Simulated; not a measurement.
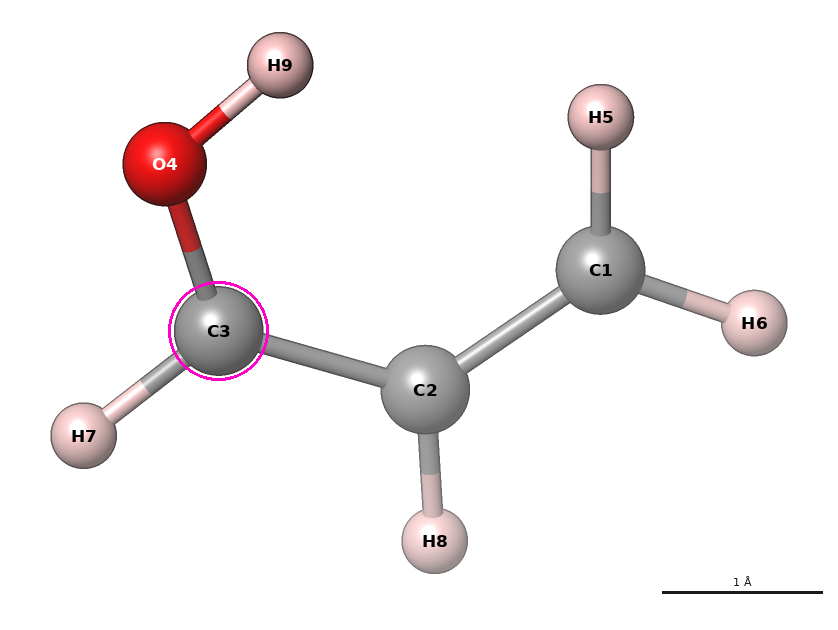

Orthographic view. Atoms fade into the background with distance from the viewer. Charge +1, singlet. Computed geometry: PBE0-D4/def2-TZVP optimisation. No frequency run is at hand to confirm it as a minimum.

Q: Name the neighbours of the circled atom.

A: The circled atom is C3; it is bonded to C2, O4, H7.

Q: Which two atoms are farthest apart in space?

A: H6 and H7, 4.29 Å.

Q: What is the shortest path along bonds from the circled atom to H5?

A: C3–C2–C1–H5, 3 bonds; through space the two are 2.76 Å apart.

Time and hardware: the PBE0-D4/def2-TZVP relaxation behind this (9 atoms in its input) needed 96 s of wall time on 2 threads of Arm Neoverse V2. The host was shared with other jobs. The program was a development build.
